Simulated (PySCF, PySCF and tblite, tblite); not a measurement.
**C₂H₆S₂: conformers and averaged spectra**

Which conformers does C₂H₆S₂ (`CSSC`) populate, and what do their averaged NMR parameters look like?

Computed with tblite 0.8.0 (tight binding) and PySCF 2.14.0 (DFT, with response routines of our own); each step states its level. Atoms count from 0 throughout.

## 1. The molecule as given

10 atoms, charge 0, multiplicity 1; geometry from: MMFF94s geometry.

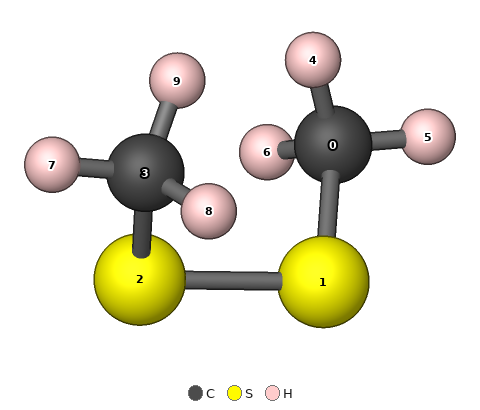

The starting geometry (carbon dark grey, sulfur yellow, hydrogen pink), atoms numbered.

## 2. GFN2-xTB relaxation, conformer 1

The job: settings as JSON, then the geometry in Å.

```
{"job": {"xc": "GFN2-xTB", "basis": "xTB", "kind": "relax"}, "charge": 0, "multiplicity": 1}
C      1.852900     0.004500     0.329900
S      0.725000    -0.890200     1.425900
S     -0.835600    -1.337600     0.190100
C     -1.836500     0.184900     0.278700
H      1.367500     0.918700    -0.029500
H      2.738400     0.288500     0.882900
H      2.144700    -0.619200    -0.515000
H     -2.720300     0.065100    -0.331900
H     -2.153500     0.354900     1.317200
H     -1.273800     1.035100    -0.078100
```

The run is started by

```bash
> OMP_NUM_THREADS=1 python ens_run.py task.json out
```

One launch serves the whole session.

Log:

```text
step      E/eV     max force
  0    -376.51017    0.703
  1    -376.52305    0.232
  2    -376.52662    0.167
  3    -376.52986    0.131
  4    -376.53160    0.137
  5    -376.53264    0.074
  6    -376.53322    0.062
  7    -376.53367    0.066
  8    -376.53405    0.077
  9    -376.53430    0.050
 10    -376.53441    0.022
 11    -376.53441    0.022
 12    -376.53444    0.016
 13    -376.53452    0.025
 14    -376.53457    0.033
 15    -376.53472    0.042
 16    -376.53487    0.042
 17    -376.53506    0.037
 18    -376.53521    0.044
 19    -376.53539    0.044
 20    -376.53562    0.049
 21    -376.53590    0.044
 22    -376.53612    0.041
 23    -376.53626    0.036
 24    -376.53638    0.045
 25    -376.53650    0.049
 26    -376.53663    0.036
 27    -376.53673    0.029
 28    -376.53682    0.028
 29    -376.53692    0.038
 30    -376.53706    0.047
 31    -376.53720    0.036
 32    -376.53729    0.020
 33    -376.53733    0.019
 34    -376.53737    0.020
 35    -376.53741    0.023
 36    -376.53745    0.018
 37    -376.53747    0.008
 38    -376.53748    0.004
 39    -376.53748    0.004
```

The energy fell by 0.027 eV, and the atoms moved 0.07 Å (root mean square).

## 3. DFT optimisation, start 1: PBE0-D3(BJ)/def2-SVP

The job: settings as JSON, then the geometry in Å.

```
{"job": {"kind": "geom", "xc": "PBE0", "basis": "def2-SVP", "d3": "d3bj", "grid": 1, "maxiter": 40}, "charge": 0, "multiplicity": 1}
C      1.898711     0.011542     0.315367
S      0.707734    -0.829417     1.414630
S     -0.813136    -1.274832     0.150613
C     -1.886505     0.195583     0.293452
H      1.468015     0.936527    -0.055214
H      2.772534     0.222294     0.921878
H      2.157460    -0.650118    -0.504631
H     -2.759908    -0.007285    -0.316382
H     -2.171802     0.329910     1.331623
H     -1.364220     1.070450    -0.081066
```

Log:

```text
step      E/eV     max force
  0    -23824.29133   0.8181
  1    -23824.32960   0.1377
  2    -23824.32995   0.0522
  3    -23824.33020   0.0559
  4    -23824.33037   0.0100
```

Wall time 7.6 s (1 thread of AMD EPYC 9B45, shared host); peak memory 0.37 GiB.

Gain 0.039 eV; displacement 0.04 Å root mean square.

## 4. Shieldings, conformer 1: PBE0/pcSseg-1

The job: settings as JSON, then the geometry in Å.

```
{"job": {"xc": "PBE0", "basis": "pcSseg-1", "kind": "nmr", "pop": true}, "charge": 0, "multiplicity": 1}
C      1.870856     0.007501     0.319925
S      0.733986    -0.873859     1.421826
S     -0.844462    -1.310163     0.176075
C     -1.859297     0.186458     0.294277
H      1.433763     0.948420    -0.042734
H      2.762644     0.239202     0.922654
H      2.162349    -0.626499    -0.528559
H     -2.748659     0.003366    -0.328145
H     -2.173842     0.364475     1.331518
H     -1.328456     1.065754    -0.096566
```

Log:

```text
coarse grid: 9144 points
cycle   1  E = -875.7420636023  dE =  1.784e-01  |g| = 2.198e-01  |ddm| = 2.834e+00
cycle   2  E = -875.7469834257  dE = -4.920e-03  |g| = 1.846e-01  |ddm| = 4.013e-01
cycle   3  E = -875.7550682405  dE = -8.085e-03  |g| = 4.195e-02  |ddm| = 1.519e-01
cycle   4  E = -875.7555295692  dE = -4.613e-04  |g| = 1.124e-02  |ddm| = 6.014e-02
cycle   5  E = -875.7555636493  dE = -3.408e-05  |g| = 2.009e-03  |ddm| = 1.863e-02
cycle   6  E = -875.7555645930  dE = -9.437e-07  |g| = 5.330e-04  |ddm| = 2.849e-03
final grid: 78144 points
cycle   7  E = -875.7835170844  dE = -1.373e-05  |g| = 7.661e-03  |ddm| = 1.983e-02
cycle   8  E = -875.7835068051  dE =  1.028e-05  |g| = 9.856e-03  |ddm| = 1.390e-02
cycle   9  E = -875.7835312139  dE = -2.441e-05  |g| = 4.925e-04  |ddm| = 8.446e-03
cycle  10  E = -875.7835312834  dE = -6.947e-08  |g| = 5.354e-05  |ddm| = 7.201e-04
cycle  11  E = -875.7835312841  dE = -7.203e-10  |g| = 2.300e-05  |ddm| = 1.154e-04
converged SCF energy = -875.7835312841

GIAO shielding tensors (ppm)
atom      isotropic    diamagn.    paramagn.     s11        s22        s33       span
  0 C      159.889     250.387     -90.498    131.846    162.759    185.061     53.215
  1 S      454.832    1055.333    -600.502    307.173    348.404    708.918    401.745
  2 S      455.065    1055.466    -600.401    307.704    348.239    709.252    401.548
  3 C      159.885     250.553     -90.667    131.810    162.762    185.084     53.274
  4 H       28.900      30.399      -1.499     23.699     28.039     34.964     11.265
  5 H       29.490      28.309       1.182     24.453     26.066     37.952     13.499
  6 H       29.089      29.180      -0.090     24.461     27.007     35.800     11.340
  7 H       29.495      28.644       0.851     24.456     26.068     37.961     13.504
  8 H       29.094      28.857       0.237     24.470     27.010     35.804     11.334
  9 H       28.905      30.501      -1.596     23.702     28.046     34.966     11.264
```

It took 6 s on 1 thread of AMD EPYC 9B45, shared host; peak memory 0.68 GiB.

In short: HOMO -6.84 eV, LUMO -0.33 eV; dipole 2.22 D.

The fields below are evaluated on a grid from the run's orbitals.

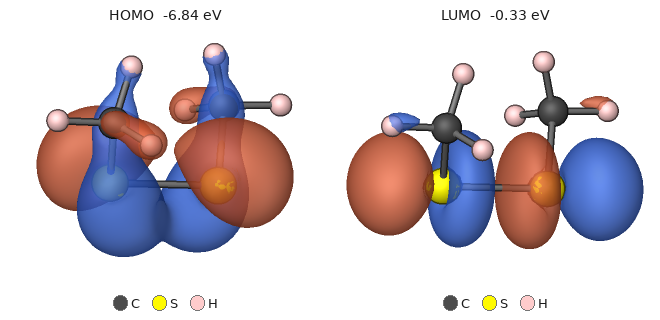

PBE0/pcSseg-1 orbitals near the gap, drawn at the value that encloses 70 % of each; the two colours are the two signs.

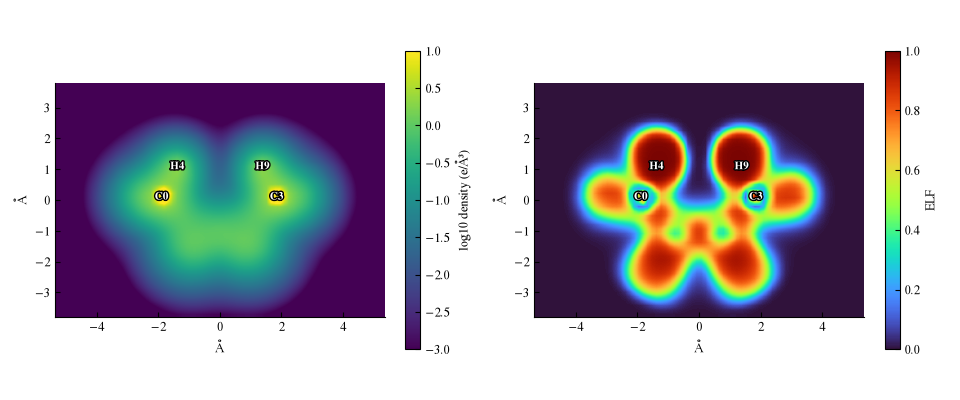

Density (left) and ELF (right) in a plane through or near 4 of the atoms.

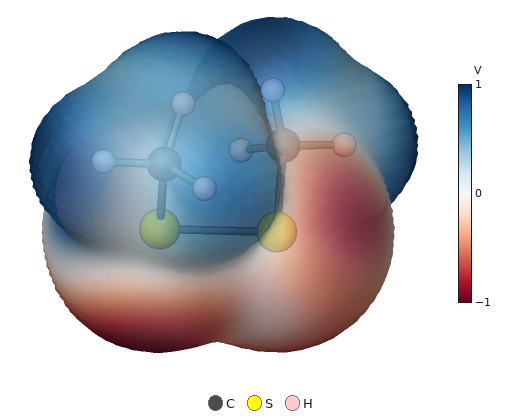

Electrostatic potential on the surface of density 0.002 e/bohr³; red is low, blue high. It runs from -0.97 V near S2 to 1.00 V near H9.

## 5. Single-point energy, conformer 1: PBE0/def2-TZVP

Changed since step 4:

```diff
@@ -1,2 +1,2 @@
-{"job": {"xc": "PBE0", "basis": "pcSseg-1", "kind": "nmr", "pop": true}, "charge": 0, "multiplicity": 1}
+{"job": {"xc": "PBE0", "basis": "def2-TZVP", "kind": "sp"}, "charge": 0, "multiplicity": 1}
 C      1.870856     0.007501     0.319925
```

Log:

```text
coarse grid: 9144 points
cycle   1  E = -875.8784352305  dE =  1.597e-01  |g| = 2.482e-01  |ddm| = 2.313e+00
cycle   2  E = -875.8827767225  dE = -4.341e-03  |g| = 2.135e-01  |ddm| = 4.067e-01
cycle   3  E = -875.8936168522  dE = -1.084e-02  |g| = 4.629e-02  |ddm| = 1.715e-01
cycle   4  E = -875.8941190044  dE = -5.022e-04  |g| = 1.631e-02  |ddm| = 4.918e-02
cycle   5  E = -875.8941930673  dE = -7.406e-05  |g| = 3.029e-03  |ddm| = 1.707e-02
cycle   6  E = -875.8941951494  dE = -2.082e-06  |g| = 9.435e-04  |ddm| = 3.297e-03
final grid: 78144 points
cycle   7  E = -875.8910897764  dE = -2.942e-05  |g| = 8.946e-03  |ddm| = 3.096e-02
cycle   8  E = -875.8910783110  dE =  1.147e-05  |g| = 1.067e-02  |ddm| = 1.182e-02
cycle   9  E = -875.8911052157  dE = -2.690e-05  |g| = 1.138e-03  |ddm| = 7.427e-03
cycle  10  E = -875.8911055515  dE = -3.358e-07  |g| = 1.534e-04  |ddm| = 9.201e-04
cycle  11  E = -875.8911055576  dE = -6.118e-09  |g| = 3.545e-05  |ddm| = 1.569e-04
cycle  12  E = -875.8911055579  dE = -2.744e-10  |g| = 1.177e-05  |ddm| = 3.543e-05
converged SCF energy = -875.8911055579
```

Wall time 2.6 s (1 thread of AMD EPYC 9B45, shared host); peak memory 0.67 GiB.

In short: HOMO -6.73 eV, LUMO -0.30 eV; dipole 2.05 D.

## 6. The ensemble: properties at PBE0/pcSseg-1

The job: settings as JSON, then the geometry in Å.

```
{"job": {"study": "conf", "smiles": "CSSC", "search": {"seed": 8166, "n_embed": 90, "ff_keep": 14, "window": 4.0, "nmax": 5, "temps": [150, 200, 250, 298.15, 400], "t_ref": 298.15, "order": 0.0005, "geom": true}, "level": {"nmr": {"xc": "PBE0", "basis": "pcSseg-1"}, "sp": {"xc": "PBE0", "basis": "def2-TZVP"}}, "kind": "conf"}, "charge": 0, "multiplicity": 1}
C      1.870856     0.007501     0.319925
S      0.733986    -0.873859     1.421826
S     -0.844462    -1.310163     0.176075
C     -1.859297     0.186458     0.294277
H      1.433763     0.948420    -0.042734
H      2.762644     0.239202     0.922654
H      2.162349    -0.626499    -0.528559
H     -2.748659     0.003366    -0.328145
H     -2.173842     0.364475     1.331518
H     -1.328456     1.065754    -0.096566
```

Log:

```text
conformer  sym    E(xTB)   E(DFT)   G(298.15 K)  weight  dipole/D
    1     C2      0.000    0.000    0.000   1.0000    2.054

mean shielding (ppm) by class
class atoms           150 K      200 K      250 K   298.15 K      400 K
  0 C  0,3          159.887    159.887    159.887    159.887    159.887
  1 S  1,2          454.949    454.949    454.949    454.949    454.949
  2 H  4,5,6         29.162     29.162     29.162     29.162     29.162
```

The search (ETKDG and KDG, MMFF94s, GFN2-xTB) embedded 90 structures, kept 1 distinct ones after the force field and 1 after xTB; 1 was carried on (window 4.0 kcal/mol at the search's own energies). Energies: PBE0/def2-TZVP with D3(BJ).

Conformer by conformer (298 K):

```
no.  group  mirror pair  ΔE xTB  ΔE DFT    ΔG  weight (%)  μ (D)  C0–S1–S2–C3 (°)     A, B, C (GHz)
  1     C2          yes    0.00    0.00  0.00       100.0   2.05              -87  8.16, 2.76, 2.55
```

Energies in kcal/mol. ΔG holds xTB vibrations and rotation, symmetry numbers and mirror pairs.

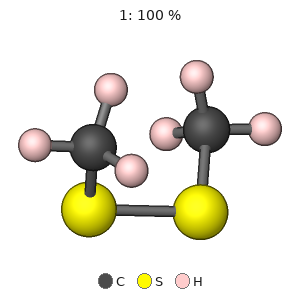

The one conformer.

Shifts against references run at the same level ($^{33}$S CS2 496, $^{13}$C TMS 184.4, $^{1}$H TMS 31.27 ppm of shielding), by class of atoms, at 298 K:

```
                atoms                              environment  average
               C0, C3                methyl carbon bonded to S     24.5
H4, H5, H6 and 3 more  hydrogen on a methyl carbon bonded to S     2.11
               S1, S2                         disulfide sulfur       41
```

## 7. Shieldings, conformer 1: PBE0/pcSseg-1 in cyclohexane

Changed since step 5:

```diff
@@ -1,2 +1,2 @@
-{"job": {"xc": "PBE0", "basis": "def2-TZVP", "kind": "sp"}, "charge": 0, "multiplicity": 1}
+{"job": {"xc": "PBE0", "basis": "pcSseg-1", "solvent": "cyclohexane", "kind": "nmr", "pop": false}, "charge": 0, "multiplicity": 1}
 C      1.870856     0.007501     0.319925
```

Log:

```text
coarse grid: 9144 points
cycle   1  E = -875.7453347890  dE =  1.753e-01  |g| = 2.164e-01  |ddm| = 2.833e+00
cycle   2  E = -875.7492699397  dE = -3.935e-03  |g| = 1.863e-01  |ddm| = 3.667e-01
cycle   3  E = -875.7575099835  dE = -8.240e-03  |g| = 4.151e-02  |ddm| = 1.508e-01
cycle   4  E = -875.7579696851  dE = -4.597e-04  |g| = 9.221e-03  |ddm| = 5.534e-02
cycle   5  E = -875.7579909490  dE = -2.126e-05  |g| = 1.711e-03  |ddm| = 1.481e-02
cycle   6  E = -875.7579915820  dE = -6.329e-07  |g| = 4.869e-04  |ddm| = 2.253e-03
final grid: 78144 points
cycle   7  E = -875.7859301802  dE = -1.370e-05  |g| = 7.654e-03  |ddm| = 1.980e-02
cycle   8  E = -875.7859207274  dE =  9.453e-06  |g| = 9.710e-03  |ddm| = 1.374e-02
cycle   9  E = -875.7859443710  dE = -2.364e-05  |g| = 4.038e-04  |ddm| = 8.034e-03
cycle  10  E = -875.7859444153  dE = -4.434e-08  |g| = 4.153e-05  |ddm| = 5.171e-04
cycle  11  E = -875.7859444158  dE = -4.798e-10  |g| = 1.670e-05  |ddm| = 9.140e-05
converged SCF energy = -875.7859444158

GIAO shielding tensors (ppm)
atom      isotropic    diamagn.    paramagn.     s11        s22        s33       span
  0 C      159.914     250.430     -90.516    131.392    162.735    185.616     54.224
  1 S      459.480    1055.518    -596.038    310.777    350.946    716.717    405.940
  2 S      459.629    1055.641    -596.012    311.264    350.651    716.973    405.709
  3 C      159.905     250.579     -90.674    131.347    162.728    185.641     54.294
  4 H       28.792      30.243      -1.451     23.582     27.897     34.897     11.315
  5 H       29.379      28.152       1.227     24.293     25.902     37.942     13.649
  6 H       29.030      29.100      -0.070     24.372     26.936     35.781     11.410
  7 H       29.383      28.485       0.898     24.296     25.904     37.949     13.653
  8 H       29.035      28.782       0.253     24.381     26.939     35.784     11.403
  9 H       28.796      30.343      -1.547     23.586     27.904     34.899     11.313
```

Run time: 3.3 s. Hardware: 1 thread of AMD EPYC 9B45, shared host; peak memory 0.58 GiB.

Key values: HOMO -6.85 eV, LUMO -0.33 eV; dipole 2.50 D.

## 8. Single-point energy, conformer 1: PBE0/def2-TZVP in cyclohexane

Changed since step 7:

```diff
@@ -1,2 +1,2 @@
-{"job": {"xc": "PBE0", "basis": "pcSseg-1", "solvent": "cyclohexane", "kind": "nmr", "pop": false}, "charge": 0, "multiplicity": 1}
+{"job": {"xc": "PBE0", "basis": "def2-TZVP", "solvent": "cyclohexane", "kind": "sp"}, "charge": 0, "multiplicity": 1}
 C      1.870856     0.007501     0.319925
```

Log:

```text
coarse grid: 9144 points
cycle   1  E = -875.8816865493  dE =  1.566e-01  |g| = 2.444e-01  |ddm| = 2.312e+00
cycle   2  E = -875.8851001888  dE = -3.414e-03  |g| = 2.137e-01  |ddm| = 3.809e-01
cycle   3  E = -875.8958621920  dE = -1.076e-02  |g| = 4.655e-02  |ddm| = 1.615e-01
cycle   4  E = -875.8963962603  dE = -5.341e-04  |g| = 1.375e-02  |ddm| = 4.696e-02
cycle   5  E = -875.8964464094  dE = -5.015e-05  |g| = 2.681e-03  |ddm| = 1.468e-02
cycle   6  E = -875.8964479767  dE = -1.567e-06  |g| = 8.611e-04  |ddm| = 3.001e-03
final grid: 78144 points
cycle   7  E = -875.8933308327  dE = -2.929e-05  |g| = 8.971e-03  |ddm| = 3.088e-02
cycle   8  E = -875.8933202121  dE =  1.062e-05  |g| = 1.056e-02  |ddm| = 1.178e-02
cycle   9  E = -875.8933465389  dE = -2.633e-05  |g| = 9.924e-04  |ddm| = 7.182e-03
cycle  10  E = -875.8933467836  dE = -2.447e-07  |g| = 1.188e-04  |ddm| = 7.329e-04
cycle  11  E = -875.8933467873  dE = -3.651e-09  |g| = 3.119e-05  |ddm| = 1.231e-04
cycle  12  E = -875.8933467875  dE = -2.178e-10  |g| = 9.551e-06  |ddm| = 2.908e-05
converged SCF energy = -875.8933467875
```

It took 2.8 s on 1 thread of AMD EPYC 9B45, shared host; peak memory 0.69 GiB.

This run: HOMO -6.74 eV, LUMO -0.30 eV; dipole 2.35 D.

## 9. Boltzmann average: properties at PBE0/pcSseg-1 in cyclohexane

The job: settings as JSON, then the geometry in Å.

```
{"job": {"study": "conf", "smiles": "CSSC", "search": {"seed": 8166, "n_embed": 90, "ff_keep": 14, "window": 4.0, "nmax": 5, "temps": [150, 200, 250, 298.15, 400], "t_ref": 298.15, "order": 0.0005, "geom": true}, "level": {"nmr": {"xc": "PBE0", "basis": "pcSseg-1", "solvent": "cyclohexane"}, "sp": {"xc": "PBE0", "basis": "def2-TZVP", "solvent": "cyclohexane"}}, "kind": "conf"}, "charge": 0, "multiplicity": 1}
C      1.870856     0.007501     0.319925
S      0.733986    -0.873859     1.421826
S     -0.844462    -1.310163     0.176075
C     -1.859297     0.186458     0.294277
H      1.433763     0.948420    -0.042734
H      2.762644     0.239202     0.922654
H      2.162349    -0.626499    -0.528559
H     -2.748659     0.003366    -0.328145
H     -2.173842     0.364475     1.331518
H     -1.328456     1.065754    -0.096566
```

Log:

```text
conformer  sym    E(xTB)   E(DFT)   G(298.15 K)  weight  dipole/D
    1     C2      0.000    0.000    0.000   1.0000    2.350

mean shielding (ppm) by class
class atoms           150 K      200 K      250 K   298.15 K      400 K
  0 C  0,3           159.91     159.91     159.91     159.91     159.91
  1 S  1,2          459.555    459.555    459.555    459.555    459.555
  2 H  4,5,6         29.069     29.069     29.069     29.069     29.069
```

Wall time 6.1 s (1 thread of AMD EPYC 9B45, shared host). This counts the runs that the step sums up.

Against the first level, at 298 K (shifts, ppm; largest changes first):

```
                atoms  PBE0/pcSseg-1  PBE0/pcSseg-1 in cyclohexane  change
               S1, S2             41                            36      -5
               C0, C3           24.5                          24.9    +0.4
H4, H5, H6 and 3 more           2.11                          2.19   +0.08
```

Weights: from PBE0/def2-TZVP energies 1: 100 %; from PBE0/def2-TZVP in cyclohexane energies 1: 100 % (with a dispersion term where the level has one and the same thermal terms, so they don't follow from the SCF energies alone).

## 10. Shieldings, conformer 1: PBE0/pcSseg-1 in chloroform

Changed since step 8:

```diff
@@ -1,2 +1,2 @@
-{"job": {"xc": "PBE0", "basis": "def2-TZVP", "solvent": "cyclohexane", "kind": "sp"}, "charge": 0, "multiplicity": 1}
+{"job": {"xc": "PBE0", "basis": "pcSseg-1", "solvent": "chloroform", "kind": "nmr", "pop": false}, "charge": 0, "multiplicity": 1}
 C      1.870856     0.007501     0.319925
```

Log:

```text
coarse grid: 9144 points
cycle   1  E = -875.7477580173  dE =  1.730e-01  |g| = 2.149e-01  |ddm| = 2.833e+00
cycle   2  E = -875.7510955787  dE = -3.338e-03  |g| = 1.880e-01  |ddm| = 3.543e-01
cycle   3  E = -875.7595542616  dE = -8.459e-03  |g| = 4.023e-02  |ddm| = 1.517e-01
cycle   4  E = -875.7599858049  dE = -4.315e-04  |g| = 8.092e-03  |ddm| = 5.119e-02
cycle   5  E = -875.7600010675  dE = -1.526e-05  |g| = 1.535e-03  |ddm| = 1.258e-02
cycle   6  E = -875.7600015436  dE = -4.761e-07  |g| = 4.477e-04  |ddm| = 1.939e-03
final grid: 78144 points
cycle   7  E = -875.7879290182  dE = -1.368e-05  |g| = 7.647e-03  |ddm| = 1.979e-02
cycle   8  E = -875.7879201984  dE =  8.820e-06  |g| = 9.599e-03  |ddm| = 1.362e-02
cycle   9  E = -875.7879432398  dE = -2.304e-05  |g| = 3.509e-04  |ddm| = 7.750e-03
cycle  10  E = -875.7879432719  dE = -3.208e-08  |g| = 3.684e-05  |ddm| = 4.106e-04
cycle  11  E = -875.7879432723  dE = -4.063e-10  |g| = 1.120e-05  |ddm| = 7.877e-05
converged SCF energy = -875.7879432723

GIAO shielding tensors (ppm)
atom      isotropic    diamagn.    paramagn.     s11        s22        s33       span
  0 C      159.890     250.453     -90.563    130.941    162.652    186.077     55.136
  1 S      463.329    1055.670    -592.341    313.772    353.272    722.943    409.171
  2 S      463.440    1055.784    -592.345    314.243    352.916    723.160    408.917
  3 C      159.878     250.588     -90.710    130.891    162.640    186.103     55.212
  4 H       28.684      30.093      -1.409     23.468     27.760     34.825     11.357
  5 H       29.286      28.023       1.263     24.161     25.767     37.930     13.769
  6 H       28.992      29.045      -0.053     24.313     26.889     35.774     11.462
  7 H       29.290      28.354       0.936     24.164     25.769     37.937     13.773
  8 H       28.997      28.731       0.266     24.322     26.891     35.777     11.455
  9 H       28.689      30.192      -1.503     23.472     27.768     34.827     11.355
```

It took 3.6 s on 1 thread of AMD EPYC 9B45, shared host; peak memory 0.71 GiB.

This run: HOMO -6.88 eV, LUMO -0.35 eV; dipole 2.74 D.

## 11. Single-point energy, conformer 1: PBE0/def2-TZVP in chloroform

Changed since step 10:

```diff
@@ -1,2 +1,2 @@
-{"job": {"xc": "PBE0", "basis": "pcSseg-1", "solvent": "chloroform", "kind": "nmr", "pop": false}, "charge": 0, "multiplicity": 1}
+{"job": {"xc": "PBE0", "basis": "def2-TZVP", "solvent": "chloroform", "kind": "sp"}, "charge": 0, "multiplicity": 1}
 C      1.870856     0.007501     0.319925
```

Log:

```text
coarse grid: 9144 points
cycle   1  E = -875.8841024192  dE =  1.542e-01  |g| = 2.424e-01  |ddm| = 2.312e+00
cycle   2  E = -875.8869136641  dE = -2.811e-03  |g| = 2.144e-01  |ddm| = 3.740e-01
cycle   3  E = -875.8977816092  dE = -1.087e-02  |g| = 4.545e-02  |ddm| = 1.569e-01
cycle   4  E = -875.8982980886  dE = -5.165e-04  |g| = 1.200e-02  |ddm| = 4.494e-02
cycle   5  E = -875.8983345429  dE = -3.645e-05  |g| = 2.501e-03  |ddm| = 1.346e-02
cycle   6  E = -875.8983358816  dE = -1.339e-06  |g| = 7.831e-04  |ddm| = 2.898e-03
final grid: 78144 points
cycle   7  E = -875.8952092032  dE = -2.922e-05  |g| = 8.989e-03  |ddm| = 3.084e-02
cycle   8  E = -875.8951992670  dE =  9.936e-06  |g| = 1.048e-02  |ddm| = 1.177e-02
cycle   9  E = -875.8952250749  dE = -2.581e-05  |g| = 9.030e-04  |ddm| = 7.037e-03
cycle  10  E = -875.8952252709  dE = -1.960e-07  |g| = 9.819e-05  |ddm| = 6.393e-04
cycle  11  E = -875.8952252734  dE = -2.497e-09  |g| = 2.693e-05  |ddm| = 1.055e-04
cycle  12  E = -875.8952252736  dE = -1.664e-10  |g| = 7.473e-06  |ddm| = 2.414e-05
converged SCF energy = -875.8952252736
```

Run time: 3 s. Hardware: 1 thread of AMD EPYC 9B45, shared host; peak memory 0.71 GiB.

In short: HOMO -6.77 eV, LUMO -0.32 eV; dipole 2.62 D.

(Continued in part 2 of 2.)
